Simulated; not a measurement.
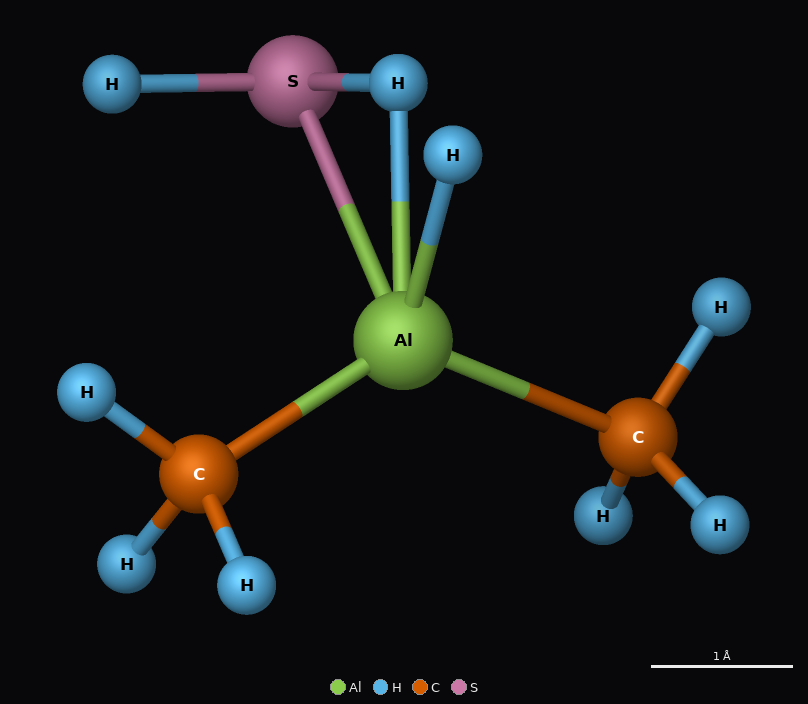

Starting geometry of the run.

Input file:

```yaml
crystal:
  periodic: [false, false, false]
  atoms:
    - {symbol: Al, position_ang: [0.155408, -0.094817, -0.148018]}
    - {symbol: H, position_ang: [1.674994, 0.230431, -0.841002]}
    - {symbol: C, position_ang: [0.367558, -0.945052, 1.489955]}
    - {symbol: C, position_ang: [-1.274987, -0.375927, -1.572637]}
    - {symbol: H, position_ang: [1.175404, 1.358194, -0.582925]}
    - {symbol: S, position_ang: [0.271313, 2.310775, 0.155015]}
    - {symbol: H, position_ang: [1.176404, -0.600934, 2.105718]}
    - {symbol: H, position_ang: [-0.525351, -0.873077, 2.158788]}
    - {symbol: H, position_ang: [0.445610, -2.077719, 1.354179]}
    - {symbol: H, position_ang: [-1.206185, -1.374748, -1.984472]}
    - {symbol: H, position_ang: [-2.267788, -0.213960, -1.180014]}
    - {symbol: H, position_ang: [-1.041943, 0.380666, -2.379609]}
    - {symbol: H, position_ang: [0.920510, 2.203016, 1.392456]}
basis:
  gaussian: {orbitals: 6-31G}
hamiltonian: {xc: {name: wB97X-V}}
saddle:
  f_tol: 0.1
  max_steps: 40
  mode_guess:
    - [-0.2619, 0.2945, 0.1883]
    - [0.0304, 0.3434, 0.0418]
    - [0.0233, -0.0026, -0.0267]
    - [0.0335, -0.0026, -0.0038]
    - [0.2938, -0.6872, -0.2634]
    - [-0.1985, 0.0329, 0.1045]
    - [0.0146, 0.0082, -0.0180]
    - [0.0324, -0.0072, 0.0062]
    - [0.0049, 0.0023, -0.0355]
    - [0.0364, -0.0032, 0.0060]
    - [0.0138, -0.0129, -0.0179]
    - [0.0086, 0.0182, 0.0080]
    - [-0.0315, 0.0163, 0.0105]
```

It was started with:

```sh
dft run in.yaml --threads 4 --pin off --events-out ev --progress --plain --max-ram 9574MiB
```

Output (its end):

```
mean field -19646.56939775 eV, -721.9981084444 hartree, gradient 2.1e-5 eV, S^2 0.000000; 1 other end points of the search recorded, 0 dependent functions left out
the calculation of the forces begins
reference -19646.56939579 eV, -721.9981083724 hartree; 25, 25 occupied and 37, 37 virtual orbitals, 882 factors
saddle step  11: F+E_penalty+E_count = -19646.56939775 eV  max|allowed force component| = 1.634e-2 eV/Å  curvature = -7.9925 eV/Å² (error put at 0.0055; -7.9978 at half of saddle.amplitude)  mode residual = 2.37e-1 eV/Å²  Δτ_max = 0.0366 Å  (1 rotations, 55 force calls, 748 SCF iters)  order check (unasked): unresolved, curvature across the mode = +0.0518 eV/Å² (44 force calls)  cluster: 3 rotations left out, max|force component along them| = 2.790e-7 eV/Å
saddle search: converged; its order check could not tell the order of the point: after 40 rotations it read +0.052 eV/Å² across the mode with a residual of 9.93e-2 eV/Å², and holds the second-lowest curvature to +0.052 eV/Å² at the most. That shows no second curvature under the negative of saddle.curvature_tol, and does not show that there is none
Total energy: -19646.56939579 eV, -721.9981083724 hartree
Atom 0 at     0.088885    -0.181743    -0.197079 Å, force    -0.003519    -0.001555    -0.003309 eV/Å
Atom 1 at     1.631389     0.295762    -0.875221 Å, force     0.000880     0.000267    -0.000232 eV/Å
Atom 2 at     0.342585    -1.051056     1.549568 Å, force     0.001882    -0.005958     0.012320 eV/Å
Atom 3 at    -1.263682    -0.377546    -1.608144 Å, force     0.001609     0.000079     0.000500 eV/Å
Atom 4 at     1.330633     1.363397    -0.513892 Å, force     0.000044    -0.000094    -0.000236 eV/Å
Atom 5 at     0.287319     2.377605     0.177634 Å, force     0.001494     0.003322     0.002002 eV/Å
Atom 6 at     1.240564    -0.679634     2.060551 Å, force    -0.014033    -0.007629    -0.006758 eV/Å
Atom 7 at    -0.519628    -0.870604     2.206564 Å, force     0.013708    -0.003971    -0.008982 eV/Å
Atom 8 at     0.451538    -2.139176     1.439017 Å, force    -0.001515     0.016337     0.004259 eV/Å
Atom 9 at    -1.255876    -1.388307    -2.037851 Å, force     0.000112     0.000582     0.000493 eV/Å
Atom 10 at    -2.270085    -0.190125    -1.210557 Å, force     0.000700    -0.000356     0.000250 eV/Å
Atom 11 at    -1.089507     0.334049    -2.424845 Å, force    -0.000426    -0.000975     0.000824 eV/Å
Atom 12 at     0.896810     2.434225     1.401689 Å, force    -0.000937    -0.000047    -0.001131 eV/Å
Dipole moment:     0.082627    -0.354919     0.208726 e Å
```

Self-consistency was reached.

Timing: the calculation behind this (13 atoms in its input) took 4.7 min on 4 threads of Arm Neoverse V1. The host was shared with other jobs. The program was a development build.
